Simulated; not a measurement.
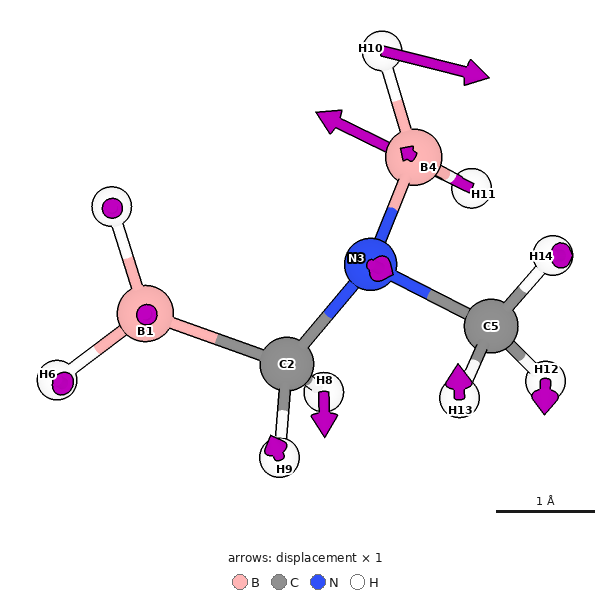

This is a relaxation of C₂H₉B₂N. The starting structure is drawn; purple arrows show the displacements, at their true length. The two geometries are superimposed by the best rigid fit.

A ball-and-stick model, seen at a tilt.

The run was meant to prepare an end point of a later path (torsion) calculation, from a guessed geometry; whether the relaxed structure still is that end point isn't judged here.

The calculation used RKS PBE/6-31G.

The input:
```yaml
crystal:
  periodic: [false, false, false]
  atoms:
    - { symbol: B, position_ang: [-1.0568, 1.8042, 0.3329] }
    - { symbol: C, position_ang: [-0.5336, 0.4079, 0.7118] }
    - { symbol: "N", position_ang: [0.4679, -0.0302, -0.2625] }
    - { symbol: B, position_ang: [-0.0697, -0.5701, -1.5395] }
    - { symbol: C, position_ang: [1.3391, -1.089, 0.3333] }
    - { symbol: H, position_ang: [-1.9256, 2.3745, 1.0001] }
    - { symbol: H, position_ang: [-0.6862, 2.4162, -0.6362] }
    - { symbol: H, position_ang: [-1.3275, -0.3043, 0.7848] }
    - { symbol: H, position_ang: [-0.0864, 0.5445, 1.7699] }
    - { symbol: H, position_ang: [0.0802, -0.0574, -2.5481] }
    - { symbol: H, position_ang: [-0.8764, -1.5158, -1.4744] }
    - { symbol: H, position_ang: [0.7452, -1.9476, 0.6911] }
    - { symbol: H, position_ang: [1.8289, -0.6512, 1.2181] }
    - { symbol: H, position_ang: [2.0879, -1.4109, -0.3524] }
basis:
  gaussian: { orbitals: "6-31G" }
hamiltonian:
  xc: pbe
relax:
  f_tol: 0.015
  max_steps: 40
output:
  orbitals: {}
```

Command:
```bash
dft run input.yaml --threads 1 --pin off --max-ram 2048MiB --backend cpu --events-out ev --progress --plain --runs-dir out
```

Atoms of which element are displaced furthest, and by how much?

Hydrogen: up to 1.82 Å, against 0.41 Å for nitrogen.

What did the optimiser do to the structure, and how much energy did it gain?

Over 17 geometry steps the energy falls by 48.1 kcal/mol. The largest force component goes from 1.9 to 0.0065 eV/Å. The largest move after the best rigid fit is that of H11, 1.82 Å. By element the largest moves are H 1.82 Å, N 0.41 Å, B 0.25 Å, C 0.08 Å. Near-neighbour distances that change, for instance: N3–B4 1.487 → 1.405 Å, B4–H10 1.141 → 1.205 Å, C2–H8 1.069 → 1.111 Å, B4–H11 1.245 → 1.206 Å. Among the angles between lasting bonds that change: B4–N3–C5 107.2° → 122.8°, B1–C2–N3 109.9° → 118.6°, C2–N3–B4 115.6° → 123.1°. Among other motions, groups turn about B1–C2 by about 20°. Cost: 82 s on 1 thread of Intel(R) Xeon(R) Platinum 8259CL CPU @ 2.50GHz (Skylake/Cascade Lake), on a shared host, peak memory 0.18 GiB.
